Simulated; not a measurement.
# Screened interactions in MoBr2 (1T sheet), part 3 of 3

Wanted: the parameters of a Hubbard-Kanamori model for MoBr2 (1T sheet).

Non-magnetic PBEsol, then constrained RPA, plane waves, PAW.

So far. Step 4 (Constrained RPA: Mo d, bands v2 to c3, 6×6×1 mesh …): On the Mo d shell, screening brings the on-site interaction from 10.6 eV down to U = 3.42 eV. Step 5 (Constrained RPA: Mo t2g + anion p, bands v8 to c1 …): On the Mo t2g shell, screening brings the on-site interaction from 11.6 eV down to U = 2.80 eV.

**6. Constrained RPA: Mo d + anion p, bands v8 to c3, 6×6×1 mesh, medium accuracy**

Level of this step: constrained RPA on PBEsol, plane waves, PAW.

Contents of input.yaml:

```yaml
crystal:
  lattice:
    - [0.0, 2.3323613, 2.3323613]
    - [2.3323613, -2.3323613, 0.0]
    - [17.46662, 17.46662, -17.46662]
  atoms:
    - { symbol: Mo, position: [0.0, 0.0, 0.3177617107] }
    - { symbol: Br, position: [0.3333333333, 0.6666666667, 0.3760534113] }
    - { symbol: Br, position: [0.6666666667, 0.3333333333, 0.2594700101] }
  periodic: [true, true, false]
kpoints:
  mp_grid: { grid: [9, 9, 1] }
hamiltonian:
  xc: pbesol
scf:
  occupations: { method: gaussian, width: 0.08 }
  n_extra_bands: 19
  max_iter: 150
  lower_state_search: "off"
output:
  crpa:
    kmesh: [6, 6, 1]
    target_bands: [v8, c3]
    projections: [{ species: Mo, l: d, shell: 4 }, { species: Br, l: p, shell: 4 }]
  local_orbitals:
    kmesh: [12, 12, 1]
    orbitals: [{ species: Mo, l: d, shell: 4 }, { species: Br, l: p, shell: 4 }]
    window: { bands: [v8, c3] }
    seedname: lo
```

Run with:

```sh
$ dft run input.yaml --threads 8 --pin off --max-ram 14745MiB --backend cpu --events-out ev --progress --plain --runs-dir out
```

Numbers of over 12 decimals in the logs are rounded to 6 here.

What it wrote:

```text
[...]
Crystal: 3 atoms, lattice volume = 285.050 Å³
Basis set: ecut = 420 eV, 5693 PW (Γ)
Bands: 33, of which v1, the nominal top of the filled ones, is band 14 counted from 1 (13 counted from 0)
Symmetry: 12 space group operations
[...]
k-points: 12 of 81
[...]
SCF iter   1: F=—  HF=-10370.856278 eV  |F-HF|=—  |Δ(HF+E_count)|=         —  Δρ=2.59e-3  dr2=5.07e-2  ethr=1.77e-3  ⟨swp⟩=12.7  Hψ=3522  notcnv=0  defer=98
[...]
SCF iter   7: F=-10370.849033 eV  HF=-10370.849033 eV  |F-HF|=1.18e-7  |Δ(HF+E_count)|=   7.62e-7  Δρ=3.62e-6  dr2=4.71e-8  ethr=3.57e-10  ⟨swp⟩=21.1  Hψ=3729  notcnv=0
SCF 1 converged in 7 iterations: F = -10370.849033 eV  dr2 = 4.71e-8
[...]
cRPA screening: q 1/36
cRPA screening: q 2/36
cRPA screening: q 6/36 (q-point 3)
cRPA screening: q 10/36 (q-point 4)
cRPA screening: q 12/36 (q-point 8)
cRPA screening: q 14/36 (q-point 9)
cRPA screening: q 18/36 (q-point 10)
cRPA screening: q 22/36 (q-point 11)
cRPA screening: q 26/36 (q-point 12)
cRPA screening: q 28/36 (q-point 15)
cRPA screening: q 30/36 (q-point 16)
cRPA screening: q 34/36 (q-point 17)
cRPA screening: q 36/36 (q-point 22)
SCF converged after 7 iterations
Free energy (F): -10370.849033 eV
[...]
Internal energy: -10370.838715 eV  (E = F + TS)
E sigma→0 (E₀):  -10370.843874 eV
Entropy (-TS):   -0.010318 eV (-3.439 meV/atom)
Fermi energy:    -3.679534 eV
[...]
--- Band table (eV; the first three rows and the last of 12) ---
  k-point 0: bands = [... 10 lower, -6.1630, -6.1630, -5.7613, -4.6582, -4.6582, -2.5287, -2.5287, -1.0909, ... 15 higher]
  k-point 1: bands = [... 10 lower, -7.2747, -6.5220, -5.5831, -4.5832, -4.3195, -2.8815, -2.5205, -0.6403, ... 15 higher]
  k-point 2: bands = [... 10 lower, -8.0820, -6.9997, -5.7101, -4.3700, -3.7811, -2.8949, -2.4253, 0.1510, ... 15 higher]
  k-point 11: bands = [... 10 lower, -9.2003, -9.2003, -4.1460, -4.1460, -3.2874, -2.0265, -2.0265, 1.1759, ... 15 higher]
  the weakly bound empty levels are not read free of the cell's end (no_gap_told)
[...]
χ-basis size per q: N_G = 1015..1053
[...]
screened: U = 5.7854 eV, U' = 5.0206 eV, J = 0.3679 eV
      screened, to within: U = 1.9e-2 eV, U' = 1.9e-2 eV, J = 6.0e-4 eV
      bare: V = 13.2735 eV, V' = 12.2563 eV, J = 0.4898 eV
    Site 1, 4P, 3 of 3 p orbitals (Wannier functions 6, 7, 8; wannier90's mr 1, 2, 3):
      screened: U = 6.1706 eV, U' = 5.2292 eV, J = 0.4586 eV
      screened, to within: U = 1.7e-2 eV, U' = 1.7e-2 eV, J = 8.1e-4 eV
      bare: V = 12.3211 eV, V' = 10.9086 eV, J = 0.6863 eV
    Site 2, 4P, 3 of 3 p orbitals (Wannier functions 9, 10, 11; wannier90's mr 1, 2, 3):
      screened: U = 6.1706 eV, U' = 5.2292 eV, J = 0.4586 eV
      screened, to within: U = 1.7e-2 eV, U' = 1.7e-2 eV, J = 8.1e-4 eV
      bare: V = 12.3211 eV, V' = 10.9086 eV, J = 0.6863 eV
[...]
```

Wall time 2.8 min (8 threads of Arm Neoverse V2, shared host); peak memory 3 GiB.

Numbers from this step:

| Property | Result |
| --- | --- |
| U | 5.785 eV |
| U prime (inter-orbital) | 5.021 eV |
| J | 0.3679 eV |
| bare V | 13.27 eV |
| bare J | 0.4898 eV |
| stated bound on U | 0.01825 eV |
| U over bare V | 0.4359 |
| electrons in the window | 16.00 |
| head of the constrained inverse dielectric matrix | 0.7723 |
| least eigenvalue of the projection's overlap | 0.7195 |
| target functions | 11 |
| bands in the sums | 34 |
| r.m.s. miss of the model bands | 7.50e-4 eV |
| width of the target bands | 10.37 eV |
| weight of the projected orbitals in the window | 0.9532 |

On the Mo d shell, screening brings the on-site interaction from 13.3 eV down to U = 5.79 eV.

Kanamori averages over each shell's functions. Crpa shells, by row:

| site | element | shell | orbitals | U (eV) | U' (eV) | J (eV) | bare V (eV) | bare V' (eV) | bare J (eV) | bound on U (eV) |
| --- | --- | --- | --- | --- | --- | --- | --- | --- | --- | --- |
| 1 | Mo | 4D | 5 | 5.785 | 5.021 | 0.3679 | 13.27 | 12.26 | 0.4898 | 0.01825 |
| 2 | Br | 4P | 3 | 6.171 | 5.229 | 0.4586 | 12.32 | 10.91 | 0.6863 | 0.01639 |
| 3 | Br | 4P | 3 | 6.171 | 5.229 | 0.4586 | 12.32 | 10.91 | 0.6863 | 0.01639 |

Projected local orbitals of the target window. The electronic bands at the labelled points (eV, zero at the Fermi level; # counts the bands kept):

| point | #5 | #6 | #7 | #8 | #9 | #10 | #11 |
| --- | --- | --- | --- | --- | --- | --- | --- |
| Γ | -2.48 | -2.48 | -2.08 | -0.98 | -0.98 | 1.15 | 1.15 |
| M | -4.96 | -3.69 | -2.77 | 0.86 | 1.01 | 1.48 | 2.32 |
| K | -5.52 | -5.52 | -0.47 | -0.47 | 0.39 | 1.65 | 1.65 |
| Γ | -2.48 | -2.48 | -2.08 | -0.98 | -0.98 | 1.15 | 1.15 |

The same for Kohn-Sham, solved directly:

| point | #5 | #6 | #7 | #8 | #9 | #10 | #11 |
| --- | --- | --- | --- | --- | --- | --- | --- |
| Γ | -2.48 | -2.48 | -2.08 | -0.98 | -0.98 | 1.15 | 1.15 |
| M | -4.96 | -3.69 | -2.77 | 0.86 | 1.01 | 1.48 | 2.32 |
| K | -5.52 | -5.52 | -0.47 | -0.47 | 0.39 | 1.65 | 1.65 |
| Γ | -2.48 | -2.48 | -2.08 | -0.98 | -0.98 | 1.15 | 1.15 |

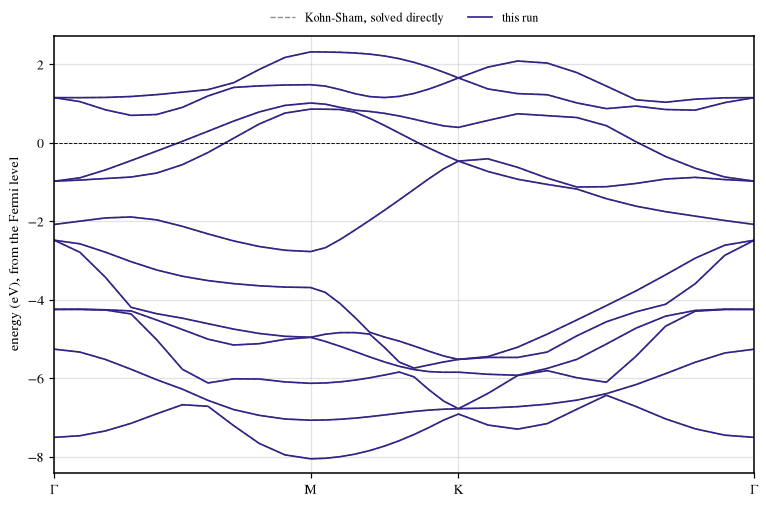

Electronic bands along the path; dashed: Kohn-Sham, solved directly.

**7. The windows together**

Times are wall times on 8 threads of Arm Neoverse V2, shared host, good to a factor of about two.

| target | bands | functions | width (eV) | bare V (eV) | U (eV) | U′ (eV) | J (eV) | U/V | time |
| --- | --- | --- | --- | --- | --- | --- | --- | --- | --- |
| Mo t2g | v2–c1 | 3 | 3.79 | 9.93 | 2.37 | 1.87 | 0.23 | 0.24 | 35 s |
| Mo d | v2–c3 | 5 | 5.09 | 10.65 | 3.42 | 2.87 | 0.26 | 0.32 | 57 s |
| Mo t2g + anion p | v8–c1 | 9 | 9.07 | 11.58 | 2.80 | 2.17 | 0.29 | 0.24 | 2.1 min |
| Mo d + anion p | v8–c3 | 11 | 10.37 | 13.27 | 5.79 | 5.02 | 0.37 | 0.44 | 2.8 min |

**8. Outcome**

```yaml
mo_t2g: U 2.37 eV, U′ 1.87 eV, J 0.23 eV, bare V 9.9 eV
mo_d: U 3.42 eV, U′ 2.87 eV, J 0.26 eV, bare V 10.6 eV
mo_t2g_anion_p: U 2.80 eV, U′ 2.17 eV, J 0.29 eV, bare V 11.6 eV
mo_d_anion_p: U 5.79 eV, U′ 5.02 eV, J 0.37 eV, bare V 13.3 eV
method: constrained RPA on non-magnetic PBEsol, 6×6×1 mesh, static; search for lower states off
```

In words: For Mo t2g, screening cuts the on-site interaction from 9.93 eV to 2.37 eV. U − 2J differs from U′ by +0.04 eV, so the Kanamori relation holds well. U is 0.63 times the width of the target bands. With the window Mo d U becomes 3.42 eV and the bare V 10.65 eV, so U/V goes from 0.24 to 0.32. With the window Mo t2g + anion p U becomes 2.80 eV and the bare V 11.58 eV, so U/V goes from 0.24 to 0.24; the change follows the shape of the functions more than the screening. The parent state is non-magnetic and the interaction static (zero frequency); U depends on the window and the orbitals, so it belongs to this model alone. The bands cross the Fermi level under this constraint, which need not be the crystal's state: magnetic order, correlation or a lattice distortion may open a gap. A window that holds the anion p bands defines a model with explicit ligands; its U belongs to that model and is not the U of DFT+U.

[Paths, hosts, dates, memory and timing lines, banners, echoed tables and standing remarks are left out of the program output.]

[Logs are printed without paths, hosts, clocks, repeated set-up lines and the standing remarks that a program may print on its own settings, such as how far it seeks lower states.]

[Runs of the session that timed out or met a known fault of the program may be left out.]

[Hosts, paths, dates, database ids (printed as entryN), source tags and the programs' standing remarks are cut or masked in the printed files.]
